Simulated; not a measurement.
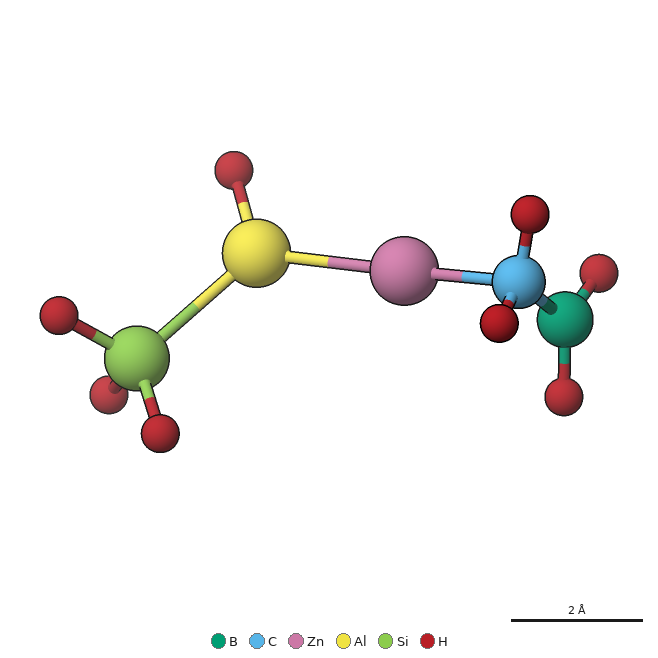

The structure as it stands in the input.

Input:

```yaml
crystal:
  periodic: [false, false, false]
  atoms:
    - {symbol: B, position_ang: [-0.906134, -2.509612, 1.779936]}
    - {symbol: C, position_ang: [0.109702, -1.563795, 2.332835]}
    - {symbol: Zn, position_ang: [0.422583, -0.675967, 0.532394]}
    - {symbol: Al, position_ang: [0.952229, 0.589943, -1.559421]}
    - {symbol: Si, position_ang: [-0.050731, 2.765099, -2.136874]}
    - {symbol: H, position_ang: [-2.065633, -2.195879, 1.705545]}
    - {symbol: H, position_ang: [-0.573337, -3.561158, 1.298800]}
    - {symbol: H, position_ang: [1.116510, -1.911316, 2.578236]}
    - {symbol: H, position_ang: [-0.199780, -0.708320, 2.938848]}
    - {symbol: H, position_ang: [1.993341, 0.015305, -2.624462]}
    - {symbol: H, position_ang: [-0.991447, 3.278030, -1.100101]}
    - {symbol: H, position_ang: [1.004858, 3.803589, -2.327867]}
    - {symbol: H, position_ang: [-0.812151, 2.674093, -3.417860]}
basis:
  gaussian: {orbitals: "6-31G*"}
hamiltonian: {xc: {name: r2SCAN}}
correlation: {method: rpa}
md: {timestep: 0.5 fs, n_steps: 20, ensemble: nvt_nose_hoover, temperature: 300, initial_velocities: maxwell_boltzmann, seed: 396}
```

It was started with:

```sh
dft run in.yaml --threads 2 --pin off --events-out ev --progress --plain --max-ram 20480MiB --backend cpu
```

Result:

```
Error: forces are implemented only for Hartree–Fock and Kohn–Sham states of molecules, for MP2, coupled cluster and FCI on these and for active spaces without a correction or with SC-NEVPT2: ask for no forces
```

The input was rejected before any iteration.

Timing: the run behind this (13 atoms in its input) lasted 0.05 s of wall time on 2 threads of AMD EPYC 7R13. The host was shared with other jobs. The program was a development build.
